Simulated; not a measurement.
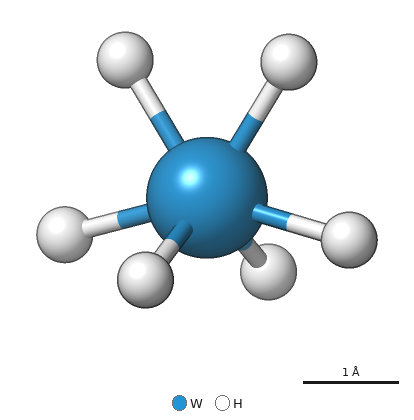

WH$_{6}$, before the relaxation. A ball-and-stick model, seen from a free direction.

The run was meant to prepare an end point of a later path (reaction) calculation, from a guessed geometry; whether the relaxed structure still is that end point isn't judged here.

Method: RKS revPBE/def2-TZVP.

Input
```yaml
crystal:
  periodic: [false, false, false]
  atoms:
    - { symbol: W, position_ang: [0.088618, 0.0, 0.088618] }
    - { symbol: H, position_ang: [0.448653, -0.072092, 1.763616] }
    - { symbol: H, position_ang: [1.763616, 0.072092, 0.448653] }
    - { symbol: H, position_ang: [-0.516849, 1.494668, -0.471014] }
    - { symbol: H, position_ang: [-1.436645, 0.119634, 1.023322] }
    - { symbol: H, position_ang: [-0.471014, -1.494668, -0.516849] }
    - { symbol: H, position_ang: [1.023322, -0.119634, -1.436645] }
basis:
  gaussian: { orbitals: def2-TZVP }
hamiltonian:
  xc: revpbe
relax:
  f_tol: 0.03
  max_steps: 50
```

Launched with:
```bash
dft run input.yaml --threads 2 --pin off --max-ram 3072MiB --backend cpu --events-out ev --progress --plain --runs-dir out
```

Question: Predict the outcome.

Answer: The largest moves after the best rigid fit, 0.054 Å, are those of H5 and H7. By element the largest moves are H 0.054 Å, W 0.001 Å. Near-neighbour distances that change, for instance: W1–H2 1.715 → 1.703 Å, W1–H5 1.793 → 1.787 Å. Among the angles between lasting bonds that change: H4–W1–H6 122.3° → 118.9°, H5–W1–H7 153.1° → 156.3°. Over 1 accepted move (2 points after the start) the energy falls by 0.38 kcal/mol. The largest force component goes from 0.15 to 0.026 eV/Å. The line search rejected the trial step at point 1 of the run, counted from 0. The run took 5.3 s on 2 threads of Arm Neoverse V1, with other jobs on the host, peak memory 0.12 GiB.

Final geometry:

```xyz
7

W     0.0881    0.0000    0.0881
H     0.4549   -0.0563    1.7505
H     1.7505    0.0563    0.4549
H    -0.5384    1.4702   -0.5124
H    -1.4061    0.1006    1.0630
H    -0.5124   -1.4702   -0.5384
H     1.0630   -0.1006   -1.4061
```

After the run, drawn alike:

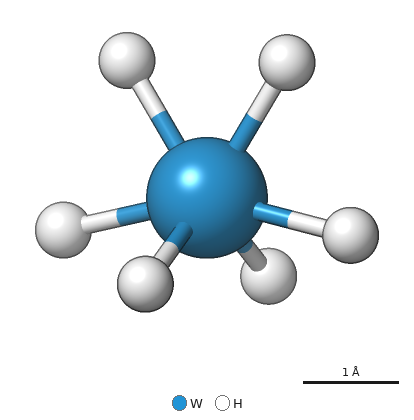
